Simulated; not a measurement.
# CaRu: what a guessed cell relaxes into, part 2 of 4

Aim: relax a trial structure of CaRu and see where it ends.

DFT PBE, scalar-relativistic, plane waves, PAW. Earlier steps stand in the parts before.

### 3 A loose first relaxation

input.yaml reads:

```yaml
crystal:
  lattice:
    - [3.39744909, 0.0, 0.0]
    - [-1.69872454, 2.94227722, 0.0]
    - [0.0, 0.0, 5.54803436]
  atoms:
    - { symbol: Ca, position: [0.33333333, 0.66666667, 0.0] }
    - { symbol: Ru, position: [0.66666667, 0.33333333, 0.5] }
basis:
  ecutwfc: 420
kpoints:
  mp_grid: { grid: [6, 6, 4] }
hamiltonian:
  xc: pbe
scf:
  occupations: { method: gaussian, width: 0.1 }
  lower_state_search: "off"
output:
  forces: true
  stress: true
  eigenvalues: true
relax:
  adjacent_minimum: "off"
  f_tol: 0.04
  max_steps: 70
  cell: { stress_tol: 0.4 }
```

Launch:

```sh
> dft run input.yaml --threads 1 --pin off --max-ram 2048MiB --backend cpu --events-out ev --progress --plain --runs-dir out
```

What it wrote:

```text
Warning: RAYON_NUM_THREADS=1 ignored (pool sized by the plan → 1); use --threads N
Engine: dft, x86_64-unknown-linux-gnu
Pseudopotentials: kind: paw
Pseudopotential: Ca, paw, valence charge 10, recommended cutoff 420 eV (normal), Ca.paw
Pseudopotential: Ru, paw, valence charge 16, recommended cutoff 420 eV (normal), Ru.paw
Functional definition: PBE
  parameter kappa = 0.804
  parameter beta = 0.06672455060314922
  exchange = pbe_x(kappa = kappa, mu = beta*pi^2/3)
  correlation = pbe_c(beta = beta)
Crystal: 2 atoms, lattice volume = 55.459 Å³
Basis set: ecut = 420 eV, 1099 PW (Γ), exchange–correlation on 48×48×80 points (8 copies of the dense FFT grid, shifted against one another)
Bands: 17, of which v1, the nominal top of the filled ones, is band 13 counted from 1 (12 counted from 0)
Symmetry: 12 space group operations
Space group: P-6m2 (ITA 187), of the structure as read, at distance tolerance 3.8e-5 Å
k-points: 21 of 144 (time reversal used)
Non-local potential: Ca, projectors of the file, l = 0: 3, l = 1: 2, l = 2: 2
Non-local potential: Ru, projectors of the file, l = 0: 3, l = 1: 2, l = 2: 2, l = 3: 1
PAW form: soft (Blöchl's): semilocal exchange-correlation on the pseudo side does not see the compensation charge
PAW one-centre angular grid: Ca, 110 points (default); XC on 64 Gauss nodes
PAW one-centre angular grid: Ru, 590 points (default); XC on 64 Gauss nodes
Initial density: superposition of atomic densities (neutral atoms: chi_scale 0, normalization atom), corrected by the library's trained network
Initial wavefunctions: pseudopotential atomic-orbital guess
Functional: x = pbe(κ = 0.804, μ = 0.2195149727645171), c = pbe(β = 0.06672455060314922)
SCF iter   1: F=—  HF=-7693.205320 eV  |F-HF|=—  |Δ(HF+E_count)|=         —  Δρ=7.80e-3  dr2=1.31e-1  ethr=1.77e-3  ⟨swp⟩=6.9  Hψ=2029  notcnv=0
preconditioner: auto → Kerker (q_TF=auto, 2.405 Å⁻¹)  [metal: Δε(μ)=0.096 eV  Ē_g=2.768 eV  σ=0.100 eV  W_gap=0.49  n_scr=10 (ndim 8)  ℏωp=15.8 eV  f_vac=0.000  D(μ)=3.43/eV (n_scr^D=34)]
SCF iter   2: F=—  HF=-7693.201650 eV  |F-HF|=—  |Δ(HF+E_count)|=   3.67e-3  Δρ=3.00e-3  dr2=1.02e-2  ethr=5.05e-4  ⟨swp⟩=1.0  Hψ=525  notcnv=0
SCF iter   3: F=—  HF=-7693.199663 eV  |F-HF|=—  |Δ(HF+E_count)|=   1.99e-3  Δρ=1.50e-3  dr2=4.43e-3  ethr=3.93e-5  ⟨swp⟩=1.0  Hψ=357  notcnv=0
SCF iter   4: F=—  HF=-7693.198518 eV  |F-HF|=—  |Δ(HF+E_count)|=   1.15e-3  Δρ=3.64e-4  dr2=1.25e-4  ethr=1.70e-5  ⟨swp⟩=2.0  Hψ=459  notcnv=0
SCF iter   5: F=—  HF=-7693.198517 eV  |F-HF|=—  |Δ(HF+E_count)|=   1.51e-6  Δρ=1.36e-4  dr2=2.38e-5  ethr=4.80e-7  ⟨swp⟩=2.3  Hψ=543  notcnv=0
SCF iter   6: F=—  HF=-7693.198523 eV  |F-HF|=—  |Δ(HF+E_count)|=   6.69e-6  Δρ=5.17e-5  dr2=4.29e-6  ethr=9.17e-8  ⟨swp⟩=1.0  Hψ=358  notcnv=0
SCF iter   7: F=—  HF=-7693.198523 eV  |F-HF|=—  |Δ(HF+E_count)|=   2.73e-7  Δρ=1.99e-5  dr2=5.86e-7  ethr=1.65e-8  ⟨swp⟩=1.0  Hψ=357  notcnv=0
SCF iter   8: F=-7693.198523 eV  HF=-7693.198523 eV  |F-HF|=8.53e-9  |Δ(HF+E_count)|=   4.38e-8  Δρ=2.81e-6  dr2=1.11e-8  ethr=3.85e-10  ⟨swp⟩=4.0  Hψ=1093  notcnv=0
SCF 1 converged in 8 iterations: F = -7693.198523 eV  dr2 = 1.11e-8
relax step   1: F+E_penalty+E_count = -7693.19852292 eV  Δ(F+E_penalty+E_count) = +0.000e0 eV  max|allowed force component| = 4.626e-18 eV/Å  Δτ_max = 0.0000 Å  P = -13.114 GPa  Ω = 55.459 Å³  (8 SCF iters, dr2 threshold 1.00e-7 eV, accepted)
Crystal: 2 atoms, lattice volume = 50.475 Å³
Basis set: ecut = 420 eV, 989 PW (Γ), exchange–correlation on 48×48×80 points (8 copies of the dense FFT grid, shifted against one another)
Initial density: handed on by an earlier stage of this run
Initial wavefunctions: those handed on with the density
SCF iter   1: F=—  HF=-7693.752689 eV  |F-HF|=—  |Δ(HF+E_count)|=         —  Δρ=3.18e-2  dr2=1.37e0  ethr=3.10e-3  ⟨swp⟩=5.9  Hψ=1705  notcnv=0
preconditioner: auto → Kerker (q_TF=auto, 2.443 Å⁻¹)  [metal: Δε(μ)=0.047 eV  Ē_g=2.850 eV  σ=0.100 eV  W_gap=0.26  n_scr=10 (ndim 8)  ℏωp=16.5 eV  f_vac=0.000  D(μ)=3.57/eV (n_scr^D=36)]
SCF iter   2: F=—  HF=-7693.665181 eV  |F-HF|=—  |Δ(HF+E_count)|=   8.75e-2  Δρ=9.05e-3  dr2=1.00e-1  ethr=3.10e-3  ⟨swp⟩=1.3  Hψ=532  notcnv=0
SCF iter   3: F=—  HF=-7693.656775 eV  |F-HF|=—  |Δ(HF+E_count)|=   8.41e-3  Δρ=3.08e-3  dr2=6.94e-3  ethr=3.86e-4  ⟨swp⟩=1.0  Hψ=357  notcnv=0
SCF iter   4: F=—  HF=-7693.655830 eV  |F-HF|=—  |Δ(HF+E_count)|=   9.44e-4  Δρ=5.70e-4  dr2=1.79e-4  ethr=2.67e-5  ⟨swp⟩=1.8  Hψ=405  notcnv=0
SCF iter   5: F=—  HF=-7693.655838 eV  |F-HF|=—  |Δ(HF+E_count)|=   7.31e-6  Δρ=1.56e-4  dr2=1.84e-5  ethr=6.89e-7  ⟨swp⟩=2.3  Hψ=597  notcnv=0
SCF iter   6: F=—  HF=-7693.655839 eV  |F-HF|=—  |Δ(HF+E_count)|=   1.16e-6  Δρ=5.02e-5  dr2=3.72e-6  ethr=7.06e-8  ⟨swp⟩=2.0  Hψ=541  notcnv=0
SCF iter   7: F=—  HF=-7693.655839 eV  |F-HF|=—  |Δ(HF+E_count)|=   1.40e-7  Δρ=1.08e-5  dr2=2.54e-7  ethr=1.43e-8  ⟨swp⟩=1.0  Hψ=357  notcnv=0
SCF iter   8: F=-7693.655839 eV  HF=-7693.655839 eV  |F-HF|=4.38e-9  |Δ(HF+E_count)|=   3.39e-8  Δρ=2.79e-6  dr2=8.44e-9  ethr=7.69e-10  ⟨swp⟩=3.2  Hψ=1010  notcnv=0
SCF 2 converged in 8 iterations: F = -7693.655839 eV  dr2 = 8.44e-9
relax step   2: F+E_penalty+E_count = -7693.65583860 eV  Δ(F+E_penalty+E_count) = -4.573e-1 eV  max|allowed force component| = 6.939e-18 eV/Å  Δτ_max = 0.0000 Å  P = -11.995 GPa  Ω = 50.475 Å³  energy of the carried Pulay correction = +5.254e-4 eV  (8 SCF iters, dr2 threshold 2.00e-7 eV, accepted)
Crystal: 2 atoms, lattice volume = 45.771 Å³
Basis set: ecut = 420 eV, 905 PW (Γ), exchange–correlation on 48×48×80 points (8 copies of the dense FFT grid, shifted against one another)
SCF iter   1: F=—  HF=-7694.110855 eV  |F-HF|=—  |Δ(HF+E_count)|=         —  Δρ=3.00e-2  dr2=1.04e0  ethr=3.10e-3  ⟨swp⟩=6.0  Hψ=1727  notcnv=0
preconditioner: auto → none  [metal: Δε(μ)=0.054 eV  Ē_g=3.155 eV  σ=0.100 eV  W_gap=0.29  n_scr=8 (ndim 8)  ℏωp=17.4 eV  f_vac=0.000  D(μ)=2.75/eV (n_scr^D=22)]
SCF iter   2: F=—  HF=-7694.030459 eV  |F-HF|=—  |Δ(HF+E_count)|=   8.04e-2  Δρ=7.37e-3  dr2=2.06e-2  ethr=3.10e-3  ⟨swp⟩=2.0  Hψ=567  notcnv=0
SCF iter   3: F=—  HF=-7694.024612 eV  |F-HF|=—  |Δ(HF+E_count)|=   5.85e-3  Δρ=2.98e-3  dr2=4.54e-3  ethr=7.92e-5  ⟨swp⟩=2.0  Hψ=592  notcnv=0
SCF iter   4: F=—  HF=-7694.024292 eV  |F-HF|=—  |Δ(HF+E_count)|=   3.20e-4  Δρ=1.55e-3  dr2=1.52e-3  ethr=1.75e-5  ⟨swp⟩=1.0  Hψ=357  notcnv=0
SCF iter   5: F=—  HF=-7694.024150 eV  |F-HF|=—  |Δ(HF+E_count)|=   1.42e-4  Δρ=4.15e-4  dr2=1.48e-4  ethr=5.85e-6  ⟨swp⟩=1.1  Hψ=362  notcnv=0
SCF iter   6: F=—  HF=-7694.024142 eV  |F-HF|=—  |Δ(HF+E_count)|=   8.82e-6  Δρ=6.56e-5  dr2=3.86e-6  ethr=5.70e-7  ⟨swp⟩=1.1  Hψ=359  notcnv=0
SCF iter   7: F=-7694.024142 eV  HF=-7694.024142 eV  |F-HF|=3.33e-9  |Δ(HF+E_count)|=   7.94e-8  Δρ=5.46e-6  dr2=5.26e-9  ethr=7.69e-10  ⟨swp⟩=3.1  Hψ=1431  notcnv=0
SCF 3 converged in 7 iterations: F = -7694.024142 eV  dr2 = 5.26e-9
relax step   3: F+E_penalty+E_count = -7694.02414160 eV  Δ(F+E_penalty+E_count) = -3.683e-1 eV  max|allowed force component| = 1.850e-17 eV/Å  Δτ_max = 0.0000 Å  P = -9.263 GPa  Ω = 45.771 Å³  energy of the carried Pulay correction = +1.072e-3 eV  (7 SCF iters, dr2 threshold 2.00e-7 eV, accepted)
Crystal: 2 atoms, lattice volume = 41.354 Å³
Basis set: ecut = 420 eV, 795 PW (Γ), exchange–correlation on 48×48×80 points (8 copies of the dense FFT grid, shifted against one another)
iter 1 solved again at ethr=2.90e-3 eV; its pass at ethr=3.10e-3 eV (dr2=7.54e-1 eV) is discarded
SCF iter   1: F=—  HF=-7694.325453 eV  |F-HF|=—  |Δ(HF+E_count)|=         —  Δρ=2.76e-2  dr2=7.53e-1  ethr=2.90e-3  ⟨swp⟩=1.0  Hψ=2258  notcnv=0
preconditioner: auto → none  [metal: Δε(μ)=0.049 eV  Ē_g=11.187 eV  σ=0.100 eV  W_gap=0.27  n_scr=8 (ndim 8)  ℏωp=23.1 eV  f_vac=0.000  D(μ)=2.72/eV (n_scr^D=22)]
SCF iter   2: F=—  HF=-7694.253186 eV  |F-HF|=—  |Δ(HF+E_count)|=   7.23e-2  Δρ=6.84e-3  dr2=1.74e-2  ethr=2.90e-3  ⟨swp⟩=2.0  Hψ=450  notcnv=0
SCF iter   3: F=—  HF=-7694.249127 eV  |F-HF|=—  |Δ(HF+E_count)|=   4.06e-3  Δρ=2.45e-3  dr2=3.67e-3  ethr=6.69e-5  ⟨swp⟩=2.3  Hψ=621  notcnv=0
SCF iter   4: F=—  HF=-7694.248749 eV  |F-HF|=—  |Δ(HF+E_count)|=   3.78e-4  Δρ=5.96e-4  dr2=1.84e-4  ethr=1.41e-5  ⟨swp⟩=1.1  Hψ=360  notcnv=0
SCF iter   5: F=—  HF=-7694.248745 eV  |F-HF|=—  |Δ(HF+E_count)|=   4.04e-6  Δρ=8.56e-5  dr2=1.99e-6  ethr=7.07e-7  ⟨swp⟩=2.0  Hψ=426  notcnv=0
SCF iter   6: F=-7694.248746 eV  HF=-7694.248746 eV  |F-HF|=3.90e-8  |Δ(HF+E_count)|=   1.13e-6  Δρ=1.99e-5  dr2=5.02e-8  ethr=7.69e-10  ⟨swp⟩=5.7  Hψ=1681  notcnv=0
SCF 4 converged in 6 iterations: F = -7694.248746 eV  dr2 = 5.02e-8
relax step   4: F+E_penalty+E_count = -7694.24874607 eV  Δ(F+E_penalty+E_count) = -2.246e-1 eV  max|allowed force component| = 7.864e-17 eV/Å  Δτ_max = 0.0000 Å  P = -4.025 GPa  Ω = 41.354 Å³  energy of the carried Pulay correction = +1.636e-3 eV  (6 SCF iters, dr2 threshold 2.00e-7 eV, accepted)
Crystal: 2 atoms, lattice volume = 38.372 Å³
Basis set: ecut = 420 eV, 735 PW (Γ), exchange–correlation on 48×48×80 points (8 copies of the dense FFT grid, shifted against one another)
iter 1 solved again at ethr=1.23e-3 eV; its pass at ethr=3.10e-3 eV (dr2=3.20e-1 eV) is discarded
SCF iter   1: F=—  HF=-7694.314138 eV  |F-HF|=—  |Δ(HF+E_count)|=         —  Δρ=1.89e-2  dr2=3.21e-1  ethr=1.23e-3  ⟨swp⟩=1.0  Hψ=2213  notcnv=0
preconditioner: auto → none  [metal: Δε(μ)=0.030 eV  Ē_g=11.374 eV  σ=0.100 eV  W_gap=0.17  n_scr=8 (ndim 8)  ℏωp=24.0 eV  f_vac=0.000  D(μ)=3.10/eV (n_scr^D=34)]
SCF iter   2: F=—  HF=-7694.278516 eV  |F-HF|=—  |Δ(HF+E_count)|=   3.56e-2  Δρ=5.50e-3  dr2=1.49e-2  ethr=1.23e-3  ⟨swp⟩=2.0  Hψ=454  notcnv=0
SCF iter   3: F=—  HF=-7694.275891 eV  |F-HF|=—  |Δ(HF+E_count)|=   2.63e-3  Δρ=1.69e-3  dr2=1.95e-3  ethr=5.74e-5  ⟨swp⟩=2.3  Hψ=556  notcnv=0
SCF iter   4: F=—  HF=-7694.275673 eV  |F-HF|=—  |Δ(HF+E_count)|=   2.18e-4  Δρ=3.62e-4  dr2=5.26e-5  ethr=7.49e-6  ⟨swp⟩=1.8  Hψ=427  notcnv=0
SCF iter   5: F=—  HF=-7694.275675 eV  |F-HF|=—  |Δ(HF+E_count)|=   1.39e-6  Δρ=4.79e-5  dr2=5.29e-7  ethr=2.02e-7  ⟨swp⟩=2.0  Hψ=514  notcnv=0
SCF iter   6: F=-7694.275675 eV  HF=-7694.275675 eV  |F-HF|=3.24e-9  |Δ(HF+E_count)|=   1.97e-7  Δρ=1.45e-5  dr2=4.06e-8  ethr=7.69e-10  ⟨swp⟩=5.2  Hψ=1644  notcnv=0
SCF 5 converged in 6 iterations: F = -7694.275675 eV  dr2 = 4.06e-8
relax step   5: F+E_penalty+E_count = -7694.27567474 eV  Δ(F+E_penalty+E_count) = -2.693e-2 eV  max|allowed force component| = 1.388e-17 eV/Å  Δτ_max = 0.0000 Å  P = +1.749 GPa  Ω = 38.372 Å³  energy of the carried Pulay correction = +2.058e-3 eV  (6 SCF iters, dr2 threshold 2.00e-7 eV, accepted)
Crystal: 2 atoms, lattice volume = 39.141 Å³
Basis set: ecut = 420 eV, 759 PW (Γ), exchange–correlation on 48×48×80 points (8 copies of the dense FFT grid, shifted against one another)
iter 1 solved again at ethr=7.16e-5 eV; its pass at ethr=3.10e-3 eV (dr2=1.86e-2 eV) is discarded
SCF iter   1: F=—  HF=-7694.283006 eV  |F-HF|=—  |Δ(HF+E_count)|=         —  Δρ=4.58e-3  dr2=1.95e-2  ethr=7.16e-5  ⟨swp⟩=1.7  Hψ=2155  notcnv=0
preconditioner: auto → none  [metal: Δε(μ)=0.034 eV  Ē_g=11.331 eV  σ=0.100 eV  W_gap=0.19  n_scr=8 (ndim 8)  ℏωp=23.7 eV  f_vac=0.000  D(μ)=2.94/eV (n_scr^D=34)]
SCF iter   2: F=—  HF=-7694.280400 eV  |F-HF|=—  |Δ(HF+E_count)|=   2.61e-3  Δρ=9.01e-4  dr2=2.32e-4  ethr=7.16e-5  ⟨swp⟩=1.9  Hψ=394  notcnv=0
SCF iter   3: F=—  HF=-7694.280341 eV  |F-HF|=—  |Δ(HF+E_count)|=   5.83e-5  Δρ=3.56e-4  dr2=5.37e-5  ethr=8.93e-7  ⟨swp⟩=2.1  Hψ=546  notcnv=0
SCF iter   4: F=—  HF=-7694.280341 eV  |F-HF|=—  |Δ(HF+E_count)|=   5.29e-7  Δρ=1.19e-4  dr2=4.99e-6  ethr=2.07e-7  ⟨swp⟩=1.1  Hψ=359  notcnv=0
iter 5 did not close the SCF: its close was put off for the readings that it lacked (scf_convergence_deferred on its scf_iter line)
SCF iter   5: F=-7694.280341 eV  HF=-7694.280341 eV  |F-HF|=2.01e-8  |Δ(HF+E_count)|=   3.82e-8  Δρ=1.88e-5  dr2=7.64e-8  ethr=1.92e-8  ⟨swp⟩=2.4  Hψ=497  notcnv=0
SCF iter   6: F=-7694.280341 eV  HF=-7694.280341 eV  |F-HF|=1.06e-9  |Δ(HF+E_count)|=   3.86e-8  Δρ=3.17e-6  dr2=1.72e-9  ethr=2.94e-10  ⟨swp⟩=2.8  Hψ=1372  notcnv=0
SCF 6 converged in 6 iterations: F = -7694.280341 eV  dr2 = 1.72e-9
relax step   6: F+E_penalty+E_count = -7694.28034087 eV  Δ(F+E_penalty+E_count) = -4.666e-3 eV  max|allowed force component| = 3.932e-17 eV/Å  Δτ_max = 0.0000 Å  P = +0.007 GPa  Ω = 39.141 Å³  energy of the carried Pulay correction = +1.947e-3 eV  (6 SCF iters, dr2 threshold 2.00e-7 eV, accepted)
Basis set: ecut = 420 eV, 759 PW (Γ), exchange–correlation on 48×48×64 points (8 copies of the dense FFT grid, shifted against one another)
Initial wavefunctions: pseudopotential atomic-orbital guess (no wavefunctions were taken with the density)
iter 1 solved again at ethr=8.06e-6 eV; its pass at ethr=3.10e-3 eV (dr2=2.10e-3 eV) is discarded
SCF iter   1: F=—  HF=-7694.278013 eV  |F-HF|=—  |Δ(HF+E_count)|=         —  Δρ=5.97e-4  dr2=1.92e-5  ethr=8.06e-6  ⟨swp⟩=2.1  Hψ=2790  notcnv=0
eigensolver tolerance schedule: the retry pair's looser diagonalisation over-reported the residual by 107.88 of it (diagonalisation noise at 0.39 of the residual, at the tolerance the schedule requests for it); recorded, not acted on — ethr = c·dr2/N_el stays at c = 1.0e-1
preconditioner: auto → none  [metal: Δε(μ)=0.035 eV  Ē_g=11.329 eV  σ=0.100 eV  W_gap=0.19  n_scr=8 (ndim 8)  ℏωp=23.7 eV  f_vac=0.000  D(μ)=2.86/eV (n_scr^D=34)]
SCF iter   2: F=—  HF=-7694.278033 eV  |F-HF|=—  |Δ(HF+E_count)|=   1.98e-5  Δρ=2.81e-4  dr2=3.66e-6  ethr=7.40e-8  ⟨swp⟩=2.4  Hψ=590  notcnv=0
SCF iter   3: F=—  HF=-7694.278036 eV  |F-HF|=—  |Δ(HF+E_count)|=   3.25e-6  Δρ=4.00e-5  dr2=1.33e-7  ethr=1.41e-8  ⟨swp⟩=2.3  Hψ=505  notcnv=0
SCF iter   4: F=—  HF=-7694.278034 eV  |F-HF|=—  |Δ(HF+E_count)|=   1.63e-6  Δρ=6.31e-6  dr2=4.32e-9  ethr=5.11e-10  ⟨swp⟩=2.1  Hψ=515  notcnv=0
iter 5 did not close the SCF: its close was put off for the readings that it lacked (scf_convergence_deferred on its scf_iter line)
SCF iter   5: F=-7694.278034 eV  HF=-7694.278034 eV  |F-HF|=5.84e-10  |Δ(HF+E_count)|=   5.13e-9  Δρ=9.70e-7  dr2=6.42e-10  ethr=1.66e-11  ⟨swp⟩=2.8  Hψ=635  notcnv=0
SCF iter   6: F=-7694.278034 eV  HF=-7694.278034 eV  |F-HF|=1.00e-11  |Δ(HF+E_count)|=  1.18e-10  Δρ=1.45e-7  dr2=1.18e-11  ethr=2.47e-12  ⟨swp⟩=2.0  Hψ=1133  notcnv=0
SCF 7 converged in 6 iterations: F = -7694.278034 eV  dr2 = 1.18e-11
relax step   7: F+E_penalty+E_count = -7694.27803442 eV  Δ(F+E_penalty+E_count) = +2.306e-3 eV  max|allowed force component| = 5.551e-17 eV/Å  Δτ_max = 0.0000 Å  P = +0.002 GPa  Ω = 39.141 Å³  stress off target by 9.96e-2 GPa  SCF on the basis re-selected at this cell (its energy is not comparable with the rows above)  (6 SCF iters)
basis re-selected at this cell: Δ(F+E_penalty+E_count) = +2.306e-3 eV, ΔP = -0.005 GPa vs the last step (what re-selecting the basis moved, of the pressure what is left beyond the Pulay correction that the steps carried, after the strain that the cell walked since its last selection, with what the two solves' SCF thresholds leave and, on support functions, any second-order correction that the steps lacked; it is no measure of the basis error at this ecutwfc). The dense FFT grid was sized anew with the basis: this SCF ran on 24×24×32 points, the steps before it on 24×24×40, so part of this shift can come from that change (see relax.cell in the input reference). This SCF's stress stands 9.96e-2 GPa from its target on what of the cell is left free (relax.cell.stress_tol is 4.00e-1 GPa) and its largest allowed force component is 5.55e-17 eV/Å (relax.f_tol is 4.00e-2 eV/Å): within both
SCF converged after 6 iterations
Free energy (F): -7694.278034 eV
Harris-Foulkes:  -7694.278034 eV  (|F-HF|=1.00e-11)
Internal energy: -7694.263719 eV  (E = F + TS)
E sigma→0 (E₀):  -7694.270877 eV
Entropy (-TS):   -0.014315 eV (-7.158 meV/atom)
Fermi energy:    13.198380 eV
--- Per-component energies (eV) ---
  E_band       = -270.870186
  E_kinetic    = 796.177784
  E_local      = -2392.087708  (includes V_loc(G=0)·N_el)
  E_nonlocal   = 410.190751
  E_hartree    = 806.613684
  E_xc         = -327.437975
  E_vxc        = -409.857290  (∫ρ·V_xc dr)
  E_paw        = -4320.545361  (= ΣΔE_a)
  E_vpaw       = -288.520984  (= ΣTr[D̂ρ^β])
  E_aug_tail   = -0.000183  (compensation charges beyond the density's cutoff)
  E_ewald      = -2667.174712
  E_smearing   = -0.014315  (= −TS)
  E_closure    = 0.000000  (closes the sum)
  Σ components = -7694.278034   (vs F -7694.278034, Δ=0.00e0)
--- Forces (eV/Å), atoms counted from 1 ---
  atom   1  Ca     0.00000000    -0.00000000     0.00000000
  atom   2  Ru     0.00000000     0.00000000     0.00000000
  max |Σ_I F_I| component: 7.40e-17 eV/Å
--- Stress (GPa, compression-positive) ---
       -0.047224      -0.000000       0.000000
        0.000000      -0.047224       0.000000
        0.000000       0.000000       0.099604
  P = ⅓ Tr σ = 0.0017 GPa (0.017 kbar)
--- Band table (eV; the first three rows and the last of 21) ---
  k-point 0: bands = ["-58.3811", "-28.3787", "-28.3787", "-28.2360", "-26.9347", "-7.8639", "-7.6393", "-7.6393", "8.2441", "10.5782", "12.3737", "12.3737", "13.3582", "13.3582", "15.5495", "16.0749", "17.0983"]
  k-point 1: bands = ["-58.3811", "-28.3786", "-28.3786", "-28.2518", "-26.9155", "-7.8940", "-7.6397", "-7.6397", "8.7877", "10.7098", "12.3191", "12.3191", "13.3057", "13.3057", "13.8493", "16.4619", "17.3325"]
  k-point 2: bands = ["-58.3810", "-28.3786", "-28.3786", "-28.2671", "-26.8967", "-7.9239", "-7.6402", "-7.6402", "9.6167", "10.8777", "12.2777", "12.2777", "12.3662", "13.2349", "13.2349", "16.4044", "17.6384"]
  k-point 20: bands = ["-58.3636", "-28.4957", "-28.4933", "-28.2106", "-26.7627", "-8.2769", "-8.2741", "-7.7055", "11.7044", "11.7508", "11.8204", "12.0352", "12.1660", "15.0200", "15.8418", "16.2774", "16.3479"]
--- Relaxed structure (6 steps of the walk, 6 accepted, 1 SCFs on fresh bases) ---
  F+E_penalty+E_count = -7694.27803442 eV   max|allowed force component| = 5.551e-17 eV/Å   (the final SCF, on the basis selected at the relaxed cell)
  cell:  # Å, volume = 39.1413 Å³
    - [3.1289053093013237, -2.6585745122446037e-9, 0.0]
    - [-1.5644526523482687, 2.70971148522024, 0.0]
    - [0.0, 0.0, 4.61656904572547]
  atoms:
    - { symbol: Ca, position: [0.33333333333333337, 0.6666666666666666, 0.0] }
    - { symbol: Ru, position: [0.6666666666666665, 0.3333333333333333, 0.5000000000000001] }
```

Wall time 9.5 s (1 thread of Intel Xeon Platinum 8375C at 2.90GHz (Ice Lake), shared host); peak memory 0.38 GiB.

The steps of the relaxation:

| step | E - E(step 1) (eV/cell) | largest force component (eV/Å) | pressure (GPa) | volume (Å³) |
| --- | --- | --- | --- | --- |
| 1 | 0.0000 | 0.0000 | -13.11 | 55.46 |
| 2 | -0.4573 | 0.0000 | -12.00 | 50.48 |
| 3 | -0.8256 | 0.0000 | -9.26 | 45.77 |
| 4 | -1.0502 | 0.0000 | -4.03 | 41.35 |
| 5 | -1.0772 | 0.0000 | 1.75 | 38.37 |
| 6 | -1.0818 | 0.0000 | 0.01 | 39.14 |
| 7 | -1.0795 | 0.0000 | 0.00 | 39.14 |

Step 1 is the start. Step 7 repeats the geometry before it on a plane-wave basis chosen anew for that cell, so its energy need not be comparable with the rows above.

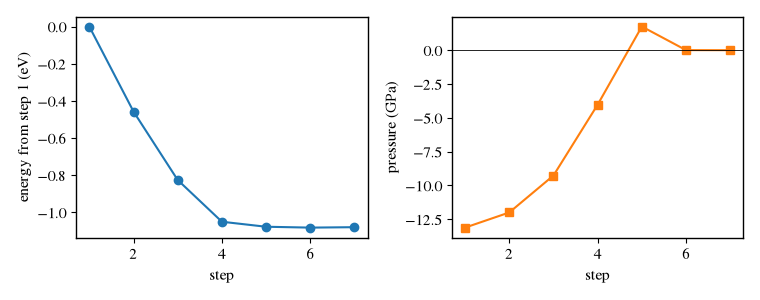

Energy and pressure along the relaxation.

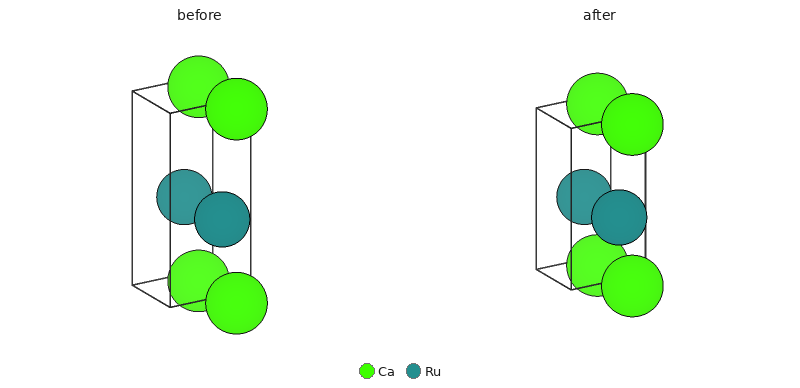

Before and after, at one scale.

|  | before | after | change |
| --- | --- | --- | --- |
| a (Å) | 3.397 | 3.129 | -7.9 % |
| b (Å) | 3.397 | 3.129 | -7.9 % |
| c (Å) | 5.548 | 4.617 | -16.8 % |
| volume (Å³/atom) | 27.73 | 19.57 | -29.4 % |
| shortest distance (Å) | 3.397 | 2.931 | -13.7 % |
| space group (0.01 Å) | P-6m2 | P-6m2 | same |

Forces and stress were held to the start's 12 operations: a distortion of lower symmetry was not tested.

(Part 2 of 4 ends here.)
